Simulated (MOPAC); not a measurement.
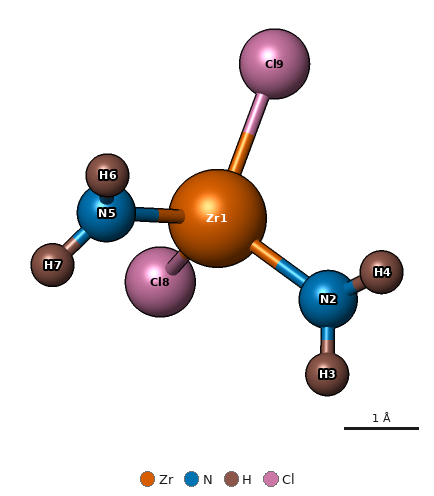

*The starting structure (ball-and-stick view, seen at an oblique angle; atoms are numbered from 1 in the order of the input). Sticks mark near contacts.*

**Run report: ZrN2H4Cl2 (charge −1), geometry relaxation (part 1 of 2)**

The run: geometry relaxation of ZrN2H4Cl2 (Zr(NH2)2Cl2), charge −1, multiplicity 2. Method and program: PM6-DH2, unrestricted, dispersion DH2, COSMO solvent methanol (MOPAC 23.2.5).

The run did not end well. The geometry comes from this level: GFN2-xTB.

## Output
```
MOPAC v23.2.5
PM6-DH2 CALCULATION RESULTS

 *  PM6-DH2    - CORRECT DISPERSION AND HYDROGEN BOND TERMS USING PM6-DH2
 *  UHF        - UNRESTRICTED HARTREE-FOCK CALCULATION
 *
 *
 *
 *                 CHARGE ON SYSTEM = -1
 *
 *
 *
 *  EPS=32.6   - USE COSMO IMPLICIT SOLVATION MODEL
 *  LBFGS      - USE THE LBFGS GEOMETRY OPTIMIZER
 *  THREADS=1  - MULTI-THREADING NOT USED
 *  CYCLES=    - DO A MAXIMUM OF 200 STEPS
 *  GNORM      - EXIT WHEN GRADIENT NORM DROPS BELOW 1.000
 *  AUX        - OUTPUT AUXILIARY INFORMATION
PM6-DH2 UHF CYCLES=200 EPS=32.6 GNORM=1 LBFGS CHARGE=-1 AUX(PRECISION=6) T=10M THREADS=1
 Cl2H4N2Zr charge -1

   ATOM   CHEMICAL          X               Y               Z
  NUMBER   SYMBOL      (ANGSTROMS)     (ANGSTROMS)     (ANGSTROMS)

     1      Zr         -0.55732000  *   0.01868000  *  -0.36510000  *
     2       N         -0.50813000  *  -0.01381000  *   1.63722000  *
     3       H         -0.19954000  *   0.75872000  *   2.23589000  *
     4       H         -0.43204000  *  -0.87482000  *   2.18827000  *
     5       N          1.30031000  *  -0.01219000  *  -1.11524000  *
     6       H          1.93769000  *  -0.81443000  *  -1.08996000  *
     7       H          1.87239000  *   0.82736000  *  -1.25048000  *
     8      Cl         -1.64139000  *   1.88721000  *  -1.13167000  *
     9      Cl         -1.77196000  *  -1.77672000  *  -1.10894000  *

          CARTESIAN COORDINATES

    NO.       ATOM           X           Y           Z

     1        Zr         -0.5573      0.0187     -0.3651
     2         N         -0.5081     -0.0138      1.6372
     3         H         -0.1995      0.7587      2.2359
     4         H         -0.4320     -0.8748      2.1883
     5         N          1.3003     -0.0122     -1.1152
     6         H          1.9377     -0.8144     -1.0900
     7         H          1.8724      0.8274     -1.2505
     8        Cl         -1.6414      1.8872     -1.1317
     9        Cl         -1.7720     -1.7767     -1.1089

           Empirical Formula: H4 N2 Zr Cl2  =     9 atoms

      MOLECULAR POINT GROUP   :   C2

          UHF CALCULATION, NO. OF ALPHA ELECTRONS =   17
                           NO. OF BETA  ELECTRONS =   16

          Geometry optimization using L-BFGS

          *********************************************
          *                                           *
          *                 WARNING                   *
          *                                           *
          *********************************************

          Dispersion parameters missing for Zirconium

          *********************************************
          *                                           *
          *              END OF WARNING               *
          *                                           *
          *********************************************

 CYCLE:     1 TIME:   0.031 TIME LEFT: 10.00M  GRAD.:    85.867 HEAT: -187.1132
 CYCLE:     2 TIME:   0.016 TIME LEFT: 10.00M  GRAD.:    84.903 HEAT: -187.1865
 CYCLE:     3 TIME:   0.008 TIME LEFT: 10.00M  GRAD.:    25.860 HEAT: -191.2239
 CYCLE:     4 TIME:   0.016 TIME LEFT: 10.00M  GRAD.:    84.826 HEAT: -187.1862
 CYCLE:     5 TIME:   0.016 TIME LEFT: 10.00M  GRAD.:   220.709 HEAT: -159.0579
 CYCLE:     6 TIME:   0.016 TIME LEFT: 10.00M  GRAD.:   220.964 HEAT: -159.5770
 CYCLE:     7 TIME:   0.016 TIME LEFT: 10.00M  GRAD.:   527.626 HEAT: -125.8529
 CYCLE:     8 TIME:   0.016 TIME LEFT: 10.00M  GRAD.:   171.258 HEAT: -175.7000
 CYCLE:     9 TIME:   0.016 TIME LEFT: 10.00M  GRAD.:    82.658 HEAT: -189.7052
 CYCLE:    10 TIME:   0.016 TIME LEFT: 10.00M  GRAD.:   179.546 HEAT: -178.5579
 CYCLE:    11 TIME:   0.016 TIME LEFT: 10.00M  GRAD.:    14.151 HEAT: -193.0810
 CYCLE:    12 TIME:   0.016 TIME LEFT: 10.00M  GRAD.:    11.390 HEAT: -193.2194
 CYCLE:    13 TIME:   0.008 TIME LEFT: 10.00M  GRAD.:    12.222 HEAT: -193.3704
 CYCLE:    14 TIME:   0.016 TIME LEFT: 10.00M  GRAD.:    15.132 HEAT: -193.5760
 CYCLE:    15 TIME:   0.016 TIME LEFT: 10.00M  GRAD.:    20.994 HEAT: -193.8927
 CYCLE:    16 TIME:   0.016 TIME LEFT: 10.00M  GRAD.:    31.534 HEAT: -194.3677
 CYCLE:    17 TIME:   0.008 TIME LEFT: 10.00M  GRAD.:    27.426 HEAT: -195.3668
 CYCLE:    18 TIME:   0.023 TIME LEFT: 10.00M  GRAD.:    39.978 HEAT: -198.4814
 CYCLE:    19 TIME:   0.008 TIME LEFT: 10.00M  GRAD.:    50.269 HEAT: -197.9611
 CYCLE:    20 TIME:   0.016 TIME LEFT:  9.99M  GRAD.:    18.277 HEAT: -199.5579
 CYCLE:    21 TIME:   0.016 TIME LEFT:  9.99M  GRAD.:    15.265 HEAT: -199.8852
 CYCLE:    22 TIME:   0.016 TIME LEFT:  9.99M  GRAD.:     8.583 HEAT: -200.0802
 CYCLE:    23 TIME:   0.008 TIME LEFT:  9.99M  GRAD.:     7.548 HEAT: -200.1476
 CYCLE:    24 TIME:   0.016 TIME LEFT:  9.99M  GRAD.:    17.145 HEAT: -200.2171
 CYCLE:    25 TIME:   0.016 TIME LEFT:  9.99M  GRAD.:     5.453 HEAT: -200.2828
 CYCLE:    26 TIME:   0.008 TIME LEFT:  9.99M  GRAD.:     4.315 HEAT: -200.3286
 CYCLE:    27 TIME:   0.016 TIME LEFT:  9.99M  GRAD.:    10.230 HEAT: -200.5300
 CYCLE:    28 TIME:   0.016 TIME LEFT:  9.99M  GRAD.:    14.323 HEAT: -200.6961
 CYCLE:    29 TIME:   0.008 TIME LEFT:  9.99M  GRAD.:    20.154 HEAT: -201.1229
 CYCLE:    30 TIME:   0.016 TIME LEFT:  9.99M  GRAD.:    26.607 HEAT: -201.2797
 CYCLE:    31 TIME:   0.016 TIME LEFT:  9.99M  GRAD.:    19.860 HEAT: -201.7772
 CYCLE:    32 TIME:   0.016 TIME LEFT:  9.99M  GRAD.:    13.579 HEAT: -202.4907
 CYCLE:    33 TIME:   0.016 TIME LEFT:  9.99M  GRAD.:    36.799 HEAT: -202.0482
 CYCLE:    34 TIME:   0.008 TIME LEFT:  9.99M  GRAD.:    30.681 HEAT: -202.4434
 CYCLE:    35 TIME:   0.016 TIME LEFT:  9.99M  GRAD.:    43.743 HEAT: -202.1026
 CYCLE:    36 TIME:   0.016 TIME LEFT:  9.99M  GRAD.:     8.313 HEAT: -202.9808
 CYCLE:    37 TIME:   0.016 TIME LEFT:  9.99M  GRAD.:     9.720 HEAT: -203.1370
 CYCLE:    38 TIME:   0.008 TIME LEFT:  9.99M  GRAD.:     7.787 HEAT: -203.2870
 CYCLE:    39 TIME:   0.016 TIME LEFT:  9.99M  GRAD.:    11.551 HEAT: -204.0335
 CYCLE:    40 TIME:   0.016 TIME LEFT:  9.99M  GRAD.:    55.810 HEAT: -203.0755
 CYCLE:    41 TIME:   0.008 TIME LEFT:  9.99M  GRAD.:    12.550 HEAT: -204.1887
 CYCLE:    42 TIME:   0.016 TIME LEFT:  9.99M  GRAD.:    11.879 HEAT: -204.3341
 CYCLE:    43 TIME:   0.016 TIME LEFT:  9.99M  GRAD.:     8.832 HEAT: -204.4673
 CYCLE:    44 TIME:   0.016 TIME LEFT:  9.99M  GRAD.:    19.574 HEAT: -204.8321
 CYCLE:    45 TIME:   0.008 TIME LEFT:  9.99M  GRAD.:    19.480 HEAT: -205.1681
 CYCLE:    46 TIME:   0.016 TIME LEFT:  9.99M  GRAD.:    11.014 HEAT: -205.3503
 CYCLE:    47 TIME:   0.016 TIME LEFT:  9.99M  GRAD.:     9.909 HEAT: -205.3932
 CYCLE:    48 TIME:   0.016 TIME LEFT:  9.99M  GRAD.:    10.003 HEAT: -205.8881
 CYCLE:    49 TIME:   0.008 TIME LEFT:  9.99M  GRAD.:    37.653 HEAT: -205.6693
 CYCLE:    50 TIME:   0.016 TIME LEFT:  9.99M  GRAD.:    14.141 HEAT: -206.1652
 CYCLE:    51 TIME:   0.016 TIME LEFT:  9.99M  GRAD.:    10.416 HEAT: -206.4394
 CYCLE:    52 TIME:   0.008 TIME LEFT:  9.99M  GRAD.:    14.902 HEAT: -207.2636
 CYCLE:    53 TIME:   0.016 TIME LEFT:  9.99M  GRAD.:    16.471 HEAT: -207.7224
 CYCLE:    54 TIME:   0.016 TIME LEFT:  9.99M  GRAD.:    20.927 HEAT: -208.1468
 CYCLE:    55 TIME:   0.016 TIME LEFT:  9.99M  GRAD.:    15.367 HEAT: -208.5062
 CYCLE:    56 TIME:   0.008 TIME LEFT:  9.99M  GRAD.:    13.215 HEAT: -208.7302
 CYCLE:    57 TIME:   0.016 TIME LEFT:  9.99M  GRAD.:    14.712 HEAT: -209.5834
 CYCLE:    58 TIME:   0.016 TIME LEFT:  9.99M  GRAD.:    25.571 HEAT: -210.4180
 CYCLE:    59 TIME:   0.016 TIME LEFT:  9.99M  GRAD.:    43.770 HEAT: -210.2968
 CYCLE:    60 TIME:   0.008 TIME LEFT:  9.99M  GRAD.:    41.918 HEAT: -210.2026
 CYCLE:    61 TIME:   0.016 TIME LEFT:  9.99M  GRAD.:    13.862 HEAT: -211.4993
 CYCLE:    62 TIME:   0.016 TIME LEFT:  9.99M  GRAD.:    18.686 HEAT: -211.4742
 CYCLE:    63 TIME:   0.016 TIME LEFT:  9.99M  GRAD.:    12.862 HEAT: -211.6608
 CYCLE:    64 TIME:   0.008 TIME LEFT:  9.98M  GRAD.:    16.072 HEAT: -212.0607
 CYCLE:    65 TIME:   0.016 TIME LEFT:  9.98M  GRAD.:    16.690 HEAT: -212.4127
 CYCLE:    66 TIME:   0.016 TIME LEFT:  9.98M  GRAD.:    35.077 HEAT: -212.2895
 CYCLE:    67 TIME:   0.016 TIME LEFT:  9.98M  GRAD.:    23.917 HEAT: -212.9254
 CYCLE:    68 TIME:   0.008 TIME LEFT:  9.98M  GRAD.:    22.198 HEAT: -213.3154
 CYCLE:    69 TIME:   0.016 TIME LEFT:  9.98M  GRAD.:    10.247 HEAT: -213.7848
 CYCLE:    70 TIME:   0.016 TIME LEFT:  9.98M  GRAD.:     8.230 HEAT: -213.8946
 CYCLE:    71 TIME:   0.008 TIME LEFT:  9.98M  GRAD.:     6.717 HEAT: -213.9751
 CYCLE:    72 TIME:   0.016 TIME LEFT:  9.98M  GRAD.:     8.112 HEAT: -214.1132
 CYCLE:    73 TIME:   0.008 TIME LEFT:  9.98M  GRAD.:    10.874 HEAT: -214.0192
 CYCLE:    74 TIME:   0.016 TIME LEFT:  9.98M  GRAD.:     6.485 HEAT: -214.1870
 CYCLE:    75 TIME:   0.008 TIME LEFT:  9.98M  GRAD.:     4.123 HEAT: -214.1152
 CYCLE:    76 TIME:   0.016 TIME LEFT:  9.98M  GRAD.:     3.099 HEAT: -214.1259
 CYCLE:    77 TIME:   0.016 TIME LEFT:  9.98M  GRAD.:     6.934 HEAT: -213.9619
 CYCLE:    78 TIME:   0.008 TIME LEFT:  9.98M  GRAD.:     7.919 HEAT: -214.2207
 CYCLE:    79 TIME:   0.016 TIME LEFT:  9.98M  GRAD.:     3.926 HEAT: -214.1761
 CYCLE:    80 TIME:   0.008 TIME LEFT:  9.98M  GRAD.:     1.912 HEAT: -214.1820
 CYCLE:    81 TIME:   0.016 TIME LEFT:  9.98M  GRAD.:     2.061 HEAT: -214.1821
 CYCLE:    82 TIME:   0.016 TIME LEFT:  9.98M  GRAD.:     3.184 HEAT: -214.1890
 CYCLE:    83 TIME:   0.008 TIME LEFT:  9.98M  GRAD.:     3.348 HEAT: -214.1859
 CYCLE:    84 TIME:   0.016 TIME LEFT:  9.98M  GRAD.:     6.645 HEAT: -214.1871
 CYCLE:    85 TIME:   0.016 TIME LEFT:  9.98M  GRAD.:     1.416 HEAT: -214.1885
 CYCLE:    86 TIME:   0.008 TIME LEFT:  9.98M  GRAD.:     1.233 HEAT: -214.1885
 CYCLE:    87 TIME:   0.016 TIME LEFT:  9.98M  GRAD.:     1.418 HEAT: -214.1857
 CYCLE:    88 TIME:   0.008 TIME LEFT:  9.98M  GRAD.:     1.633 HEAT: -214.1873
 CYCLE:    89 TIME:   0.016 TIME LEFT:  9.98M  GRAD.:     2.909 HEAT: -214.1833
 CYCLE:    90 TIME:   0.016 TIME LEFT:  9.98M  GRAD.:     0.747 HEAT: -214.1948

          CURRENT BEST VALUE OF HEAT OF FORMATION =   -214.220834

 PM6-DH2 UHF CYCLES=200 EPS=32.6 GNORM=1 LBFGS CHARGE=-1 AUX(PRECISION=6) T=10M THREADS=1
 Cl2H4N2Zr charge -1

 Zr    -0.60534265 +1   0.04300031 +1  -0.36250740 +1
  N    -0.16890250 +1  -0.62165057 +1   1.55543102 +1
  H     0.71202827 +1  -0.57434528 +1   2.03071451 +1
  H    -0.83094382 +1  -1.09422383 +1   2.15616241 +1
  N     1.34883486 +1   0.58428268 +1  -0.84338659 +1
  H     2.14969462 +1   0.45197331 +1  -0.25085900 +1
  H     1.64250301 +1   0.99566486 +1  -1.71139575 +1
 Cl    -1.35735195 +1   0.86772461 +1  -2.60244734 +1
 Cl    -2.98539145 +1  -0.68098496 +1  -0.00016137 +1

 -------------------------------------------------------------------------------
 PM6-DH2 UHF CYCLES=200 EPS=32.6 GNORM=1 LBFGS CHARGE=-1 AUX(PRECISION=6) T=10M THREADS=1
 Cl2H4N2Zr charge -1

     HERBERTS TEST WAS SATISFIED IN BFGS
     SCF FIELD WAS ACHIEVED

                              PM6-DH2 CALCULATION

          FINAL HEAT OF FORMATION =       -214.22083 KCAL/MOL =    -896.29997 KJ/MOL
          VAN DER WAALS AREA      =        164.95 SQUARE ANGSTROMS

          DIELECTRIC ENERGY       =         -2.73485 EV
          COSMO AREA              =        164.95 SQUARE ANGSTROMS
          COSMO VOLUME            =        185.67 CUBIC ANGSTROMS

          GRADIENT NORM           =          7.91911          =       2.63970 PER ATOM
          IONIZATION POTENTIAL    =          6.124880 EV
          ALPHA SOMO LUMO (EV)    =         -6.125  1.483
          BETA  SOMO LUMO (EV)    =         -8.654 -0.244
          NO. OF ALPHA ELECTRONS  =         17
          NO. OF BETA  ELECTRONS  =         16
          MOLECULAR WEIGHT        =        194.1710         POINT GROUP:  C1

          MOLECULAR DIMENSIONS (Angstroms)

            Atom       Atom       Distance
           Cl     8    H     3     5.27523
           Cl     9    H     7     5.20919
            H     6    H     3     0.18642

          SCF CALCULATIONS        =         92

          WALL-CLOCK TIME         =      1.250 SECONDS
          COMPUTATION TIME        =      1.243 SECONDS

       FINAL  POINT  AND  DERIVATIVES

   PARAMETER     ATOM    TYPE            VALUE        GRADIENT
      1          1 Zr    CARTESIAN X    -0.605343     -1.216261  KCAL/ANGSTROM
      2          1 Zr    CARTESIAN Y     0.043000      0.139026  KCAL/ANGSTROM
      3          1 Zr    CARTESIAN Z    -0.362507      1.150926  KCAL/ANGSTROM
      4          2  N    CARTESIAN X    -0.168902      3.898821  KCAL/ANGSTROM
      5          2  N    CARTESIAN Y    -0.621651      2.804743  KCAL/ANGSTROM
      6          2  N    CARTESIAN Z     1.555431     -1.153772  KCAL/ANGSTROM
      7          3  H    CARTESIAN X     0.712028     -1.916098  KCAL/ANGSTROM
      8          3  H    CARTESIAN Y    -0.574345     -0.024869  KCAL/ANGSTROM
      9          3  H    CARTESIAN Z     2.030715     -1.023967  KCAL/ANGSTROM
     10          4  H    CARTESIAN X    -0.830944     -1.683415  KCAL/ANGSTROM
     11          4  H    CARTESIAN Y    -1.094224     -2.260058  KCAL/ANGSTROM
     12          4  H    CARTESIAN Z     2.156162      1.284399  KCAL/ANGSTROM
     13          5  N    CARTESIAN X     1.348835      4.043431  KCAL/ANGSTROM
     14          5  N    CARTESIAN Y     0.584283      0.795486  KCAL/ANGSTROM
     15          5  N    CARTESIAN Z    -0.843387      0.065872  KCAL/ANGSTROM
     16          6  H    CARTESIAN X     2.149695     -1.177094  KCAL/ANGSTROM
     17          6  H    CARTESIAN Y     0.451973     -0.655996  KCAL/ANGSTROM
     18          6  H    CARTESIAN Z    -0.250859      0.583133  KCAL/ANGSTROM
     19          7  H    CARTESIAN X     1.642503     -0.806285  KCAL/ANGSTROM
     20          7  H    CARTESIAN Y     0.995665     -0.346331  KCAL/ANGSTROM
     21          7  H    CARTESIAN Z    -1.711396     -0.658424  KCAL/ANGSTROM
     22          8 Cl    CARTESIAN X    -1.357352     -0.521291  KCAL/ANGSTROM
     23          8 Cl    CARTESIAN Y     0.867725     -0.120681  KCAL/ANGSTROM
     24          8 Cl    CARTESIAN Z    -2.602447     -0.221431  KCAL/ANGSTROM
     25          9 Cl    CARTESIAN X    -2.985391     -0.621818  KCAL/ANGSTROM
     26          9 Cl    CARTESIAN Y    -0.680985     -0.331324  KCAL/ANGSTROM
     27          9 Cl    CARTESIAN Z    -0.000161     -0.026740  KCAL/ANGSTROM

   ATOM   CHEMICAL          X               Y               Z
  NUMBER   SYMBOL      (ANGSTROMS)     (ANGSTROMS)     (ANGSTROMS)

     1      Zr         -0.60534265  *   0.04300031  *  -0.36250740  *
     2       N         -0.16890250  *  -0.62165057  *   1.55543102  *
     3       H          0.71202827  *  -0.57434528  *   2.03071451  *
     4       H         -0.83094382  *  -1.09422383  *   2.15616241  *
     5       N          1.34883486  *   0.58428268  *  -0.84338659  *
     6       H          2.14969462  *   0.45197331  *  -0.25085900  *
     7       H          1.64250301  *   0.99566486  *  -1.71139575  *
     8      Cl         -1.35735195  *   0.86772461  *  -2.60244734  *
     9      Cl         -2.98539145  *  -0.68098496  *  -0.00016137  *

                             CARTESIAN COORDINATES

   1   Zr       -0.605342645     0.043000314    -0.362507399
   2    N       -0.168902496    -0.621650575     1.555431018
   3    H        0.712028275    -0.574345276     2.030714511
   4    H       -0.830943819    -1.094223828     2.156162410
   5    N        1.348834859     0.584282683    -0.843386586
   6    H        2.149694617     0.451973314    -0.250859003
   7    H        1.642503006     0.995664858    -1.711395747
   8   Cl       -1.357351947     0.867724610    -2.602447342
   9   Cl       -2.985391446    -0.680984955    -0.000161368

           Empirical Formula: H4 N2 Zr Cl2  =     9 atoms

      MOLECULAR POINT GROUP   :   C1
```
